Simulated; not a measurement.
# ClH5W: the cost of one run

All numbers below are computed with an electronic-structure code (RKS PBE0-D4/def2-mTZVP).

**1. Starting point**

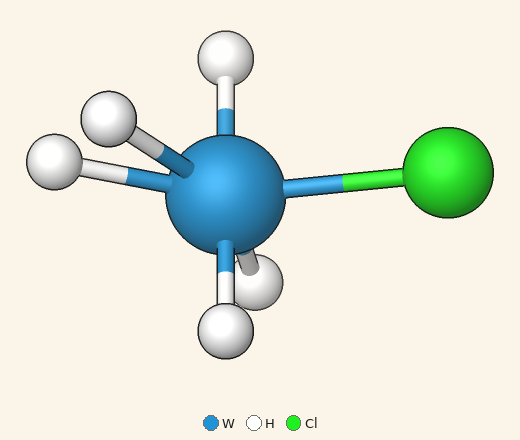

The starting structure, seen from a chosen angle (tungsten blue, hydrogen white, chlorine green).

Structure file:

```xyz
7

W     0.0000    0.0000    0.0000
H     0.9528    0.0000    1.6669
H     1.6669    0.0000    0.9528
H     0.0000    1.7200    0.0000
H    -1.7200    0.0000    0.0000
H     0.0000   -1.7200    0.0000
Cl    0.0000    0.0000   -2.3900
```

**2. A restrained relaxation towards end A**

Springs on the bonds that form and break draw the guess towards this end; the thresholds are loose.

Input file input.yaml:

```yaml
crystal:
  periodic: [false, false, false]
  atoms:
    - { symbol: W, position_ang: [0.0, 0.0, 0.0] }
    - { symbol: H, position_ang: [0.9528, 0.0, 1.6669] }
    - { symbol: H, position_ang: [1.6669, 0.0, 0.9528] }
    - { symbol: H, position_ang: [0.0, 1.72, 0.0] }
    - { symbol: H, position_ang: [-1.72, 0.0, 0.0] }
    - { symbol: H, position_ang: [0.0, -1.72, 0.0] }
    - { symbol: Cl, position_ang: [0.0, 0.0, -2.39] }
basis:
  gaussian: { orbitals: def2-mTZVP }
hamiltonian:
  xc: pbe0
  dispersion: d4
relax:
  f_tol: 0.15
  max_steps: 25
  restrain:
    - { distance: [1, 2], at: 1.86, k: 30.0 }
    - { distance: [0, 1], at: 1.72, k: 30.0 }
    - { distance: [0, 2], at: 1.72, k: 30.0 }
```

The run is started by

```sh
$ dft run input.yaml --threads 1 --pin off --max-ram 2048MiB --backend cpu --events-out ev --progress --plain --runs-dir out
```

Q: Estimate wall time and peak memory on 1 thread of Arm Neoverse V2, shared host.

About 60 s, with a peak of 0.15 GiB.
